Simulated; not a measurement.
**C2H6InNO: single-point calculation**

- system: C2H6InNO
- method: RKS B3LYP-D3/def2-SVPD

The geometry comes from this level: PBE0-D4/def2-TZVP.

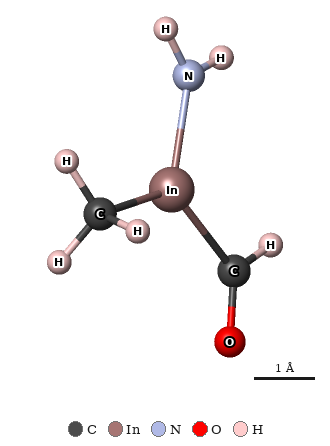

Figure 1. The input geometry (ball-and-stick view, seen at an oblique angle). Sticks mark near contacts.

Input:
```yaml
crystal:
  periodic: [false, false, false]
  atoms:
    - {symbol: C, position_ang: [-0.643651, 1.021992, 1.638241]}
    - {symbol: In, position_ang: [0.003692, -0.048417, -0.101097]}
    - {symbol: N, position_ang: [1.887428, -0.773178, -0.129705]}
    - {symbol: C, position_ang: [-1.070770, -0.536869, -1.987719]}
    - {symbol: O, position_ang: [-2.191297, -0.166147, -2.212846]}
    - {symbol: H, position_ang: [0.215401, 1.297113, 2.250327]}
    - {symbol: H, position_ang: [-1.312373, 0.393313, 2.228346]}
    - {symbol: H, position_ang: [-1.186248, 1.922372, 1.349798]}
    - {symbol: H, position_ang: [2.291034, -1.292807, -0.891489]}
    - {symbol: H, position_ang: [2.551661, -0.665317, 0.619252]}
    - {symbol: H, position_ang: [-0.544847, -1.152055, -2.763097]}
basis:
  gaussian: {orbitals: def2-SVPD}
hamiltonian: {xc: {name: B3LYP-D3}}
accuracy: high
scf: {lower_state_search: full}
output: {forces: true}
```

Launch command:
```bash
dft run in.yaml --threads 4 --pin off --events-out ev --progress --plain --max-ram 10444MiB
```

The program's output:
```
Error: YAML parse error: error: line 17 column 19: hamiltonian.xc: no functional is named "B3LYP-D3"; the names, which are not case-sensitive, are SVWN5, SPW92, PBE, PBE0, PBEsol, revPBE, revPBE0, RPBE, rPW86-PBE, HSE06, wPBEh, LC-wPBE, HISS, HF, BLYP, B3LYP, B3LYP5, BHLYP, CAM-B3LYP, r2SCAN, r2SCANh, r2SCAN0, r2SCAN50, B97, wB97, wB97X, wB97X-V, B97M-V, wB97M-V, B2PLYP, B2GP-PLYP, PBE0-DH, PBE-QIDH
  --> <input>:17:19
   |
15 | basis:
16 |   gaussian: {orbitals: def2-SVPD}
17 | hamiltonian: {xc: {name: B3LYP-D3}}
   |                   ^ hamiltonian.xc: no functional is named "B3LYP-D3"; the names, which are not case-sensitive, are SVWN5, SPW92, PBE, PBE0, PBEsol, revPBE, revPBE0, RPBE, rPW86-PBE, HSE06, wPBEh, LC-wPBE, HISS, HF, BLYP, B3LYP, B3LYP5, BHLYP, CAM-B3LYP, r2SCAN, r2SCANh, r2SCAN0, r2SCAN50, B97, wB97, wB97X, wB97X-V, B97M-V, wB97M-V, B2PLYP, B2GP-PLYP, PBE0-DH, PBE-QIDH
18 | accuracy: high
19 | scf: {lower_state_search: full}
   |
```

What the run reported:

```json
{"quantity": "outcome", "value": "refused by the program"}
{"quantity": "hardware", "value": "4 threads of Arm Neoverse V1, 23 GiB of memory available, shared host"}
```

A setting was made wrong on purpose: method. The program refused the input: “YAML parse error: error: line 17 column 19: hamiltonian.xc: no functional is named "B3LYP-D3" …”

Run time: the run behind this (11 atoms in its input) lasted 0.05 s of wall time on 4 threads of Arm Neoverse V1. The machine was shared with other jobs. The program was a development build.
